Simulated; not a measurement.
Single-point calculation of Al2GaN3 (part 1 of 2)

Al2GaN3 (I-4m2, 6 atoms in the cell), computed with DFT, HSE06, plane waves, PAW, no spin polarisation (unnamed code).

The structure was built on a prototype by a generator; it need not be a known phase. The geometry comes from this level: r2SCAN.

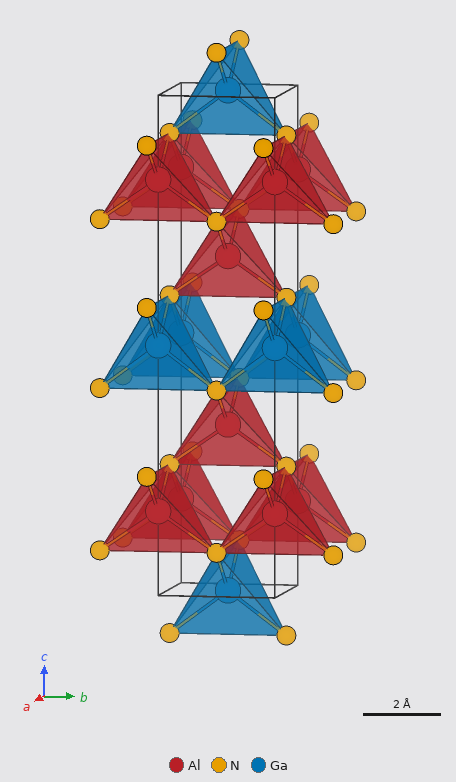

*The structure as given in the input (polyhedral view of the cell 2 times as large as that of the calculation, set on its symmetry axes, seen slightly off an axis; polyhedra are completed across the faces of the cell). An atom can appear more than once, as a periodic image.*

**Input**
```yaml
crystal:
  lattice:
    - [-1.5615199043, 1.5615199043, 6.6045037784]
    - [1.5615199043, -1.5615199043, 6.6045037784]
    - [1.5615199043, 1.5615199043, -6.6045037784]
  atoms:
    - { symbol: Al, position: [0.8315984695, 0.8315984695, 0.0] }
    - { symbol: "N", position: [0.25, 0.75, 0.5] }
    - { symbol: Al, position: [0.1684015305, 0.1684015305, 0.0] }
    - { symbol: "N", position: [0.5877499647, 0.0877499647, 0.5] }
    - { symbol: Ga, position: [0.5, 0.5, 0.0] }
    - { symbol: "N", position: [0.9122500353, 0.4122500353, 0.5] }
kpoints:
  mp_grid: { grid: [6, 6, 6] }
hamiltonian:
  xc: hse06
scf:
  occupations: { method: fixed }
  n_extra_bands: 5
output:
  forces: true
  stress: true
  eigenvalues: true
  write_density: true
  write_potential: true
  elf: true
  volumetric_format: npy
```

Launched with:
```bash
dft run input.yaml --threads 4 --pin off --max-ram 4608MiB --backend cpu --events-out ev --progress --plain --runs-dir out
```

**Log**
```
Warning: output.stress: scf.convergence.dr2_threshold = 1e-7 eV (the SCF's general default) is looser than the 6e-10 eV advised for a printed stress (1e-10 eV for each atom of the cell: 6). What an SCF threshold leaves in a stress goes as its square root, and in the free energy as the threshold itself, and one threshold admits the most on a small cell: of the crystals measured, under no hybrid functional and no lock of the moments, on runs that ended without the residual-converged pass, on stresses that held no estimate of that error, the worst erred by over 100 MPa in a component at 1e-7 eV an atom and by under 5 at 1e-10. Set scf.convergence.dr2_threshold to 6e-10 eV or tighter. The threshold is an SCF's pass mark: one that does not reach it within its budget of iterations ends unconverged, or closes short of it on a stop that the run arms, and scf.convergence.dr2_threshold's page says what that costs each kind of run
Warning: output.stress: scf.exx.energy_threshold = 1e-6 eV is looser than the 6e-8 eV advised for a stress under a hybrid functional (1e-8 eV for each atom of the cell: 6). Every SCF of the exchange loop can meet its threshold on dr2 while the loop round them stops early: no threshold on dr2 bounds what that leaves in the stress. Set scf.exx.energy_threshold to 6e-8 eV or tighter. The threshold is the loop's pass mark: a loop that does not reach it within its budget of cycles ends unconverged, and scf.exx.energy_threshold's page has the law
basis.fft_grid_basis auto: the FFT boxes are laid along the combinations [[1, -1, 0], [0, 1, 0], [1, 0, 1]] of the cell's own vectors, 4.417, 6.964 and 3.123 Å long. The dense box has 30×48×24 points. Along the cell's own vectors, as sized, it would have 48×48×48, 3.20 times as many. Of the 8 symmetry operations that the crystal satisfies within crystal.symmetry.tolerance (time reversal apart; of a slab, those that keep its plane) the dense box along the cell's own vectors carries 8, and the one as laid loses 7 of those. basis.fft_grid_basis: typed keeps the cell's own vectors: state it where this run's energies or levels are differenced outside the engine with another run's, or held beside a run that keeps those vectors. Those combinations have planes normal to reciprocal vector 3, as the cell's own vectors have. Each planar average written beside output.write_density, output.write_potential has a row for each plane of the box: 24. The volumetric files lie along those combinations, not along the cell's own vectors: a cube or XSF file states them, and fields.json those of NumPy files.
scf.n_extra_bands = 5 over 17 filled bands (N_el = 34.0): the run solves 22 bands
Engine: dft, aarch64-unknown-linux-gnu
Pseudopotentials: kind: paw
Pseudopotential: Al, paw, valence charge 3, recommended cutoff 420 eV (normal), Al.paw
Pseudopotential: N, paw, valence charge 5, recommended cutoff 420 eV (normal), N.paw
Pseudopotential: Ga, paw, valence charge 13, recommended cutoff 420 eV (normal), Ga.paw
Functional definition: HSE06
  parameter a = 0.25
  parameter omega = 0.11/bohr
  exchange = pbe_x - a*pbe_x_sr(omega) + a*exact_x_sr(omega)
  correlation = pbe_c
davidson cushion auto → on  (no smearing: the cushion is to keep the highest requested band from converging to the state above it; pin scf.eigensolver.cushion to override)
Crystal: 6 atoms, lattice volume = 64.416 Å³
Basis set: ecut = 420 eV, 1275 PW (Γ), FFT grids on a1−a2, a2, a1+a3, exchange–correlation on 60×96×48 points (8 copies of the dense FFT grid, shifted against one another)
Bands: 22, of which v1, the nominal top of the filled ones, is band 17 counted from 1 (16 counted from 0)
Symmetry: 8 space group operations
Space group: I-4m2 (ITA 119), of the structure as read, at distance tolerance 4.0e-5 Å
k-points: 30 of 216 (time reversal used)
Non-local potential: Al, projectors of the file, l = 0: 2, l = 1: 2, l = 2: 1
Non-local potential: N, projectors of the file, l = 0: 2, l = 1: 2, l = 2: 1
Non-local potential: Ga, projectors of the file, l = 0: 2, l = 1: 2, l = 2: 3, l = 3: 1
PAW form: soft (Blöchl's): semilocal exchange-correlation on the pseudo side does not see the compensation charge
PAW frozen core: Al, regenerated for the run's functional, and the local potential with it (the file was generated under x = pbe(κ = 0.804, μ = 0.2195149727645171), c = pbe(β = 0.06672455060314922))
PAW frozen core: N, regenerated for the run's functional, and the local potential with it (the file was generated under x = pbe(κ = 0.804, μ = 0.2195149727645171), c = pbe(β = 0.06672455060314922))
PAW frozen core: Ga, regenerated for the run's functional, and the local potential with it (the file was generated under x = pbe(κ = 0.804, μ = 0.2195149727645171), c = pbe(β = 0.06672455060314922))
PAW one-centre angular grid: Al, 110 points (default); XC on 64 Gauss nodes
PAW one-centre angular grid: N, 110 points (default); XC on 64 Gauss nodes
PAW one-centre angular grid: Ga, 590 points (default); XC on 64 Gauss nodes
Initial density: superposition of atomic densities (neutral atoms: chi_scale 0, normalization atom), corrected by the library's trained network
Initial wavefunctions: pseudopotential atomic-orbital guess
Functional: x = pbe(κ = 0.804, μ = 0.2195149727645171), c = pbe(β = 0.06672455060314922), warm-up for x = pbe(κ = 0.804, μ = 0.2195149727645171) + 0.25 (exact − pbe) at short range (hse, ω = 0.20786987370883472 Å⁻¹), c = pbe(β = 0.06672455060314922); HSE06 as pw.x's `hse` composes it (authors' and Libxc's form: `xc: wpbeh`)
SCF iter   1: F=—  HF=-6016.277020 eV  |F-HF|=—  |Δ(HF+E_count)|=         —  Δρ=1.51e-3  dr2=2.86e-3  ethr=1.77e-3  ⟨swp⟩=8.8  Hψ=3445  notcnv=0
preconditioner: auto → none  [insulator: Δε(μ)=3.231 eV  Ē_g=14.650 eV  n_scr=12 (ndim 8)  ℏωp=27.0 eV  f_vac=0.000]
SCF iter   2: F=—  HF=-6016.277991 eV  |F-HF|=—  |Δ(HF+E_count)|=   9.71e-4  Δρ=1.62e-3  dr2=1.82e-3  ethr=8.43e-6  ⟨swp⟩=5.5  Hψ=2412  notcnv=0  defer=2
iter 3 solved again at ethr=2.49e-7 eV; its pass at ethr=5.37e-6 eV (dr2=8.47e-5 eV) is discarded
SCF iter   3: F=-6016.277673 eV  HF=-6016.277627 eV  |F-HF|=4.56e-5  |Δ(HF+E_count)|=   3.64e-4  Δρ=4.45e-4  dr2=8.45e-5  ethr=2.49e-7  ⟨swp⟩=3.5  Hψ=3299  notcnv=0  defer=4
SCF 1 stopped early in 3 iterations: F = -6016.277673 eV  dr2 = 8.45e-5
  greatest PAW one-centre occupation: 0.995 electrons in one spin orbital (limit 2), on the Ga atom at site 4 (counted from 0), in its partial waves of l = 2
Initial density: handed on by an earlier stage of this run
Initial wavefunctions: those handed on with the density
Functional: x = pbe(κ = 0.804, μ = 0.2195149727645171) + 0.25 (exact − pbe) at short range (hse, ω = 0.20786987370883472 Å⁻¹), c = pbe(β = 0.06672455060314922); HSE06 as pw.x's `hse` composes it (authors' and Libxc's form: `xc: wpbeh`)
Exchange kernel: α = 0.2500, screened, ω = 0.2079 Å⁻¹, Wigner–Seitz truncation, v(0) = 1044.8448 eV·Å³, q-mesh 6×6×6, nearest image of the exchange supercell L = 18.74 Å, pair-density grid 30×45×15, without the augmentation charges, whose exchange is taken in its separable form by FFT convolution over the k-point mesh (the finest that the files' search goes to), smooth part of the exact exchange by density-matrix convolution
Frozen-core exchange: fock
SCF iter   1: F=—  HF=-6017.705787 eV  |F-HF|=—  |Δ(HF+E_count)|=         —  Δρ=1.16e-2  dr2=3.63e-2  ethr=2.49e-6  ⟨swp⟩=8.3  Hψ=3777  notcnv=0
preconditioner: auto → none  [insulator: Δε(μ)=4.433 eV  Ē_g=17.193 eV  n_scr=12 (ndim 8)  ℏωp=27.0 eV  f_vac=0.000]
SCF iter   2: F=—  HF=-6017.688660 eV  |F-HF|=—  |Δ(HF+E_count)|=   1.71e-2  Δρ=3.39e-3  dr2=5.12e-3  ethr=2.49e-6  ⟨swp⟩=4.1  Hψ=2717  notcnv=0
SCF iter   3: F=—  HF=-6017.701160 eV  |F-HF|=—  |Δ(HF+E_count)|=   1.25e-2  Δρ=2.89e-3  dr2=2.28e-3  ethr=2.49e-6  ⟨swp⟩=4.3  Hψ=2556  notcnv=0
SCF iter   4: F=—  HF=-6017.700596 eV  |F-HF|=—  |Δ(HF+E_count)|=   5.64e-4  Δρ=8.97e-4  dr2=2.06e-4  ethr=2.49e-6  ⟨swp⟩=3.0  Hψ=1660  notcnv=0
SCF iter   5: F=—  HF=-6017.700765 eV  |F-HF|=—  |Δ(HF+E_count)|=   1.69e-4  Δρ=2.72e-4  dr2=3.06e-5  ethr=5.65e-7  ⟨swp⟩=3.9  Hψ=1630  notcnv=0  defer=8
SCF iter   6: F=—  HF=-6017.700756 eV  |F-HF|=—  |Δ(HF+E_count)|=   9.20e-6  Δρ=7.79e-5  dr2=6.08e-6  ethr=8.57e-8  ⟨swp⟩=3.6  Hψ=2116  notcnv=0
SCF iter   7: F=-6017.700754 eV  HF=-6017.700755 eV  |F-HF|=3.21e-7  |Δ(HF+E_count)|=   1.57e-6  Δρ=2.04e-5  dr2=1.58e-6  ethr=1.36e-8  ⟨swp⟩=3.0  Hψ=1769  notcnv=0
SCF 2 stopped early in 7 iterations: F = -6017.700754 eV  dr2 = 1.58e-6
  Residual-converged pass: ⟨swp⟩=3.0  Hψ=1829  notcnv=0  max |occ|·‖R‖ = 5.2e-6 eV (tolerance 6.7e-6 eV)  dr2=1.59e-6  dr2_onsite=1.03e-7  max |Δocc| = 0.0e0
  greatest PAW one-centre occupation: 0.996 electrons in one spin orbital (limit 2), on the Ga atom at site 4 (counted from 0), in its partial waves of l = 2
hybrid outer 1: dexx = +1.467e-2 eV, tail = 3.43e-5 eV
Exchange kernel: α = 0.2500, screened, ω = 0.2079 Å⁻¹, Wigner–Seitz truncation, v(0) = 1044.8448 eV·Å³, q-mesh 6×6×6, nearest image of the exchange supercell L = 18.74 Å, pair-density grid 30×45×15, without the augmentation charges, whose exchange is taken in its separable form by FFT convolution over the k-point mesh (the finest that the files' search goes to), smooth part of the exact exchange by density-matrix convolution
Frozen-core exchange: fock
SCF iter   1: F=—  HF=-6017.700467 eV  |F-HF|=—  |Δ(HF+E_count)|=         —  Δρ=3.14e-5  dr2=3.94e-7  ethr=5.05e-7  ⟨swp⟩=3.3  Hψ=1636  notcnv=0
preconditioner: auto → none  [insulator: Δε(μ)=4.457 eV  Ē_g=17.107 eV  n_scr=12 (ndim 8)  ℏωp=27.0 eV  f_vac=0.000]
SCF iter   2: F=—  HF=-6017.700468 eV  |F-HF|=—  |Δ(HF+E_count)|=   1.13e-6  Δρ=1.52e-5  dr2=8.63e-8  ethr=9.33e-10  ⟨swp⟩=5.7  Hψ=2812  notcnv=0  defer=23
SCF iter   3: F=—  HF=-6017.700468 eV  |F-HF|=—  |Δ(HF+E_count)|=   1.27e-8  Δρ=5.86e-6  dr2=1.07e-8  ethr=2.17e-10  ⟨swp⟩=3.5  Hψ=1578  notcnv=0  defer=10
SCF iter   4: F=-6017.700468 eV  HF=-6017.700468 eV  |F-HF|=1.55e-9  |Δ(HF+E_count)|=   2.88e-8  Δρ=1.60e-6  dr2=1.32e-9  ethr=2.55e-11  ⟨swp⟩=5.6  Hψ=2427  notcnv=0  defer=10
SCF 3 converged in 4 iterations: F = -6017.700468 eV  dr2 = 1.32e-9
  Residual-converged pass: ⟨swp⟩=3.0  Hψ=1588  notcnv=0  max |occ|·‖R‖ = 7.3e-7 eV (tolerance 7.7e-7 eV)  dr2=1.33e-9  dr2_onsite=1.06e-9  max |Δocc| = 0.0e0
```

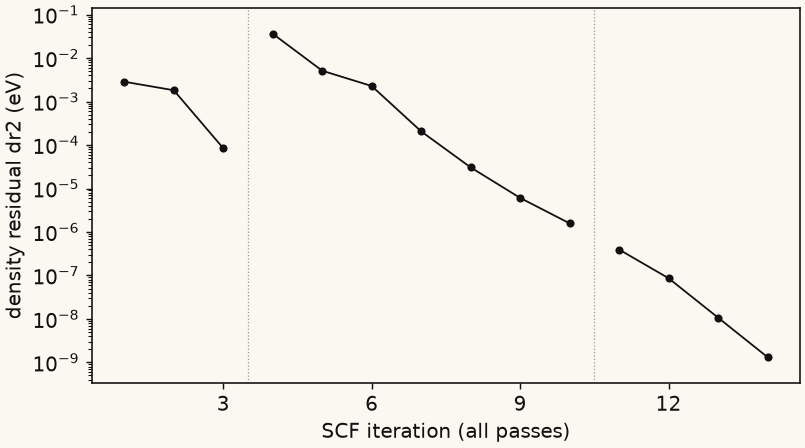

*Convergence of the self-consistent field: density residual dr2 against the SCF iteration. The run starts with a semilocal functional; after that each stretch between dotted lines is one SCF of the hybrid functional between two exact rebuilds of the exchange operator by the outer loop. Early passes are stopped at a loose threshold.*

The passes take 3, 7 and 4 iterations.

The HSE06 single point behind this (6 atoms in its input) took 91 s on 4 threads of Arm Neoverse N1, with a peak memory of 3 GiB. The host was shared with other jobs. The unnamed code was a development build.
